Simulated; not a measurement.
# AcI2: 7 runs along one coordinate

System: AcI2 (3 atoms in the cell).
Method: DFT PBEsol, scalar-relativistic, plane waves, PAW, no spin polarisation.

The 7 runs differ only in the geometry, by an even scaling of the cell at fixed fractional positions. The structure was built on a prototype by a generator; it need not be a known phase.

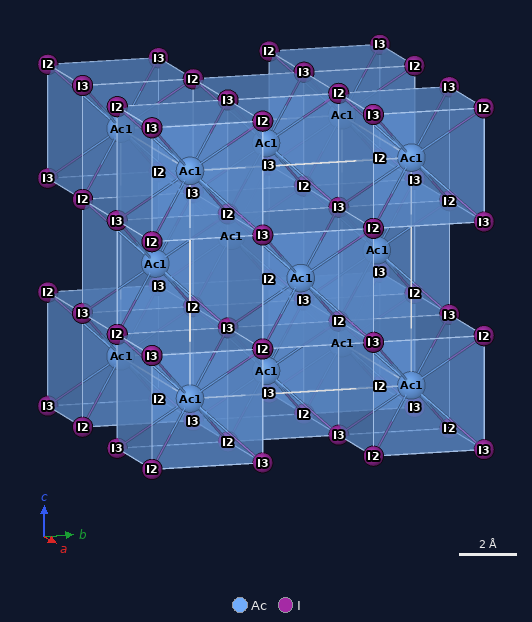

Figure 1. The structure of run 4 (polyhedral view of the cell 4 times as large as that of the calculation, set on its symmetry axes, seen slightly off an axis; polyhedra are completed across the faces of the cell; atoms are numbered from 1 in the order of the input).

## Input of run 4
```yaml
crystal:
  lattice:
    - [0.0, 4.1022867635, 4.1022867635]
    - [4.1022867635, 0.0, 4.1022867635]
    - [4.1022867635, 4.1022867635, 0.0]
  atoms:
    - { symbol: Ac, position: [0.0, 0.0, 0.0] }
    - { symbol: I, position: [0.25, 0.25, 0.25] }
    - { symbol: I, position: [0.75, 0.75, 0.75] }
basis:
  ecutwfc: 600
  ecutrho_ratio: 5
kpoints:
  mp_grid: { grid: [4, 4, 4] }
hamiltonian:
  xc: pbesol
scf:
  occupations: { method: gaussian, width: 0.05 }
output:
  forces: true
  stress: true
  eigenvalues: true
```

Command:
```bash
dft run input.yaml --threads 4 --pin off --max-ram 4096MiB --backend cpu --events-out ev --progress --plain --runs-dir out
```

Run 6 differs from it as follows:
```diff
-    - [0.0, 4.1022867635, 4.1022867635]
-    - [4.1022867635, 0.0, 4.1022867635]
-    - [4.1022867635, 4.1022867635, 0.0]
+    - [0.0, 4.2449926785, 4.2449926785]
+    - [4.2449926785, 0.0, 4.2449926785]
+    - [4.2449926785, 4.2449926785, 0.0]
```

## Results, with one run withheld

```tsv
run	volume per atom (Å³)	free energy per atom, from the lowest run given (meV)	pressure (GPa)
1	40.593	0.00	0.07
2	41.537	1.95	−0.70
3	43.723	20.67	−2.04
4	46.024	58.47	−3.16
5	48.447	112.97	−3.99
6	50.996	?	?
7	52.689	231.01	−4.82
```

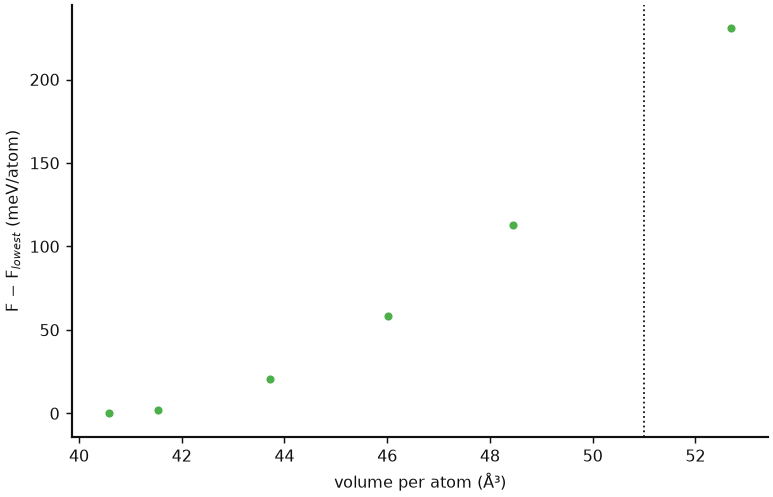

Figure 2. Free energy per atom of the runs given; the dotted line marks run 6.

Fit the runs given and predict run 6.

A cubic polynomial in V^(−2/3) (the Birch–Murnaghan form), fitted to the 6 runs given, misses them by at most 0.20 meV per atom. With x = V^(−2/3) − 0.07881 Å⁻², it reads F = 43.247 − 15045 x + 1.2795e+06 x² + 5.4902e+06 x³ (meV per atom). At run 6 it gives 181.14 meV per atom, and the run itself gives 181.39. The slope of the fit gives a pressure −dF/dV of −4.57 GPa there, and the run prints −4.56 GPa. The fit has its minimum at 40.724 Å³ per atom, where V d²F/dV² gives 34.3 GPa: the bulk modulus at this level, since symmetry fixes the shape and the positions.

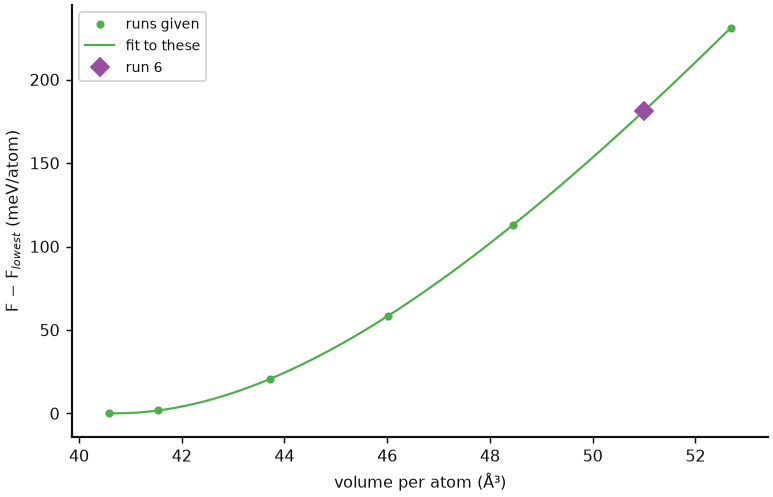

Figure 3. The fit and the withheld run.

## Output, shortened to warnings, some set-up lines, iterations and results (run 6)
```
Basis set: ecut = 600 eV, 5029 PW (Γ), exchange–correlation on 108×108×108 points (8 copies of the dense FFT grid, shifted against one another)
Symmetry: 48 space group operations
k-points: 8 of 64
Initial density: superposition of atomic densities (chi_scale 0.1, normalization cell, long waves kept (reshape's long-wave potential 0.00 eV rms))
[...]
SCF iter   1: F=—  HF=-30732.125787 eV  |F-HF|=—  |Δ(HF+E_count)|=         —  Δρ=9.36e-2  dr2=3.75e1  ethr=3.10e-3  ⟨swp⟩=13.8  Hψ=1721  notcnv=0
SCF iter   2: F=—  HF=-30732.158703 eV  |F-HF|=—  |Δ(HF+E_count)|=   3.29e-2  Δρ=7.60e-2  dr2=1.57e1  ethr=3.10e-3  ⟨swp⟩=4.6  Hψ=692  notcnv=0  defer=1
SCF iter   3: F=—  HF=-30726.598114 eV  |F-HF|=—  |Δ(HF+E_count)|=    5.56e0  Δρ=3.27e-2  dr2=2.37e0  ethr=3.10e-3  ⟨swp⟩=5.6  Hψ=782  notcnv=0  defer=2
SCF iter   4: F=—  HF=-30726.223878 eV  |F-HF|=—  |Δ(HF+E_count)|=   3.74e-1  Δρ=1.42e-2  dr2=9.09e-1  ethr=3.10e-3  ⟨swp⟩=4.2  Hψ=538  notcnv=0  defer=3
SCF iter   5: F=—  HF=-30726.154388 eV  |F-HF|=—  |Δ(HF+E_count)|=   6.95e-2  Δρ=8.84e-3  dr2=4.03e-1  ethr=1.65e-3  ⟨swp⟩=3.8  Hψ=370  notcnv=0  defer=4
SCF iter   6: F=—  HF=-30726.042374 eV  |F-HF|=—  |Δ(HF+E_count)|=   1.12e-1  Δρ=4.47e-3  dr2=6.44e-2  ethr=7.32e-4  ⟨swp⟩=5.0  Hψ=530  notcnv=0  defer=4
SCF iter   7: F=—  HF=-30726.018435 eV  |F-HF|=—  |Δ(HF+E_count)|=   2.39e-2  Δρ=7.35e-4  dr2=2.32e-3  ethr=1.17e-4  ⟨swp⟩=5.5  Hψ=549  notcnv=0  defer=4
SCF iter   8: F=—  HF=-30726.017723 eV  |F-HF|=—  |Δ(HF+E_count)|=   7.13e-4  Δρ=9.98e-5  dr2=1.10e-5  ethr=4.21e-6  ⟨swp⟩=2.6  Hψ=415  notcnv=0  defer=4
SCF iter   9: F=—  HF=-30726.017678 eV  |F-HF|=—  |Δ(HF+E_count)|=   4.50e-5  Δρ=2.43e-5  dr2=1.71e-6  ethr=2.00e-8  ⟨swp⟩=2.6  Hψ=491  notcnv=0  defer=4
SCF iter  10: F=-30726.017677 eV  HF=-30726.017677 eV  |F-HF|=5.52e-9  |Δ(HF+E_count)|=   4.88e-7  Δρ=3.40e-6  dr2=3.14e-8  ethr=1.82e-10  ⟨swp⟩=16.8  Hψ=1873  notcnv=0
SCF 1 converged in 10 iterations: F = -30726.017677 eV  dr2 = 3.14e-8
SCF converged after 10 iterations
Free energy (F): -30726.017677 eV
Harris-Foulkes:  -30726.017677 eV  (|F-HF|=5.52e-9)
Internal energy: -30726.011036 eV  (E = F + TS)
E sigma→0 (E₀):  -30726.014357 eV
Entropy (-TS):   -0.006641 eV (-2.214 meV/atom)
Fermi energy:    8.090658 eV
--- Per-component energies (eV) ---
  E_band       = -1557.627241
  E_kinetic    = 767.803618
  E_local      = -8299.452284  (includes V_loc(G=0)·N_el)
  E_nonlocal   = 455.379031
  E_hartree    = 3633.048509
  E_xc         = -864.066383
  E_vxc        = -475.396925  (∫ρ·V_xc dr)
  E_paw        = -20952.487027  (= ΣΔE_a)
  E_vpaw       = -1272.060097  (= ΣTr[D̂ρ^β])
  E_aug_tail   = 0.000649  (compensation charges beyond the density's cutoff)
  E_ewald      = -5467.299242
  E_core_change = 1.062093  (= ΣΔE_core)
  E_smearing   = -0.006641  (= −TS)
  E_closure    = -0.000000  (closes the sum)
  Σ components = -30726.017677   (vs F -30726.017677, Δ=0.00e0)
--- Forces (eV/Å), atoms counted from 1 ---
  atom   1  Ac    -0.00000000     0.00000000    -0.00000000
  atom   2  I      0.00000000    -0.00000000    -0.00000000
  atom   3  I      0.00000000    -0.00000000    -0.00000000
  max |Σ_I F_I| component: 6.14e-19 eV/Å
--- Stress (GPa, compression-positive) ---
       -4.564062      -0.000000       0.000000
       -0.000000      -4.564062      -0.000000
        0.000000       0.000000      -4.564062
  P = ⅓ Tr σ = -4.5641 GPa (-45.641 kbar)
```

Notes: Spin–orbit coupling is left out, which matters for Ac. The cell holds an odd number of electrons but the run has no spin polarisation, so it comes out as a metal.

Run times: 7 timed runs behind this (PBEsol single point; inputs of 3 atoms) took 3.4 to 4.5 s of wall time each (median 3.9 s), on 4 threads (processor not recorded). The program was a development build.
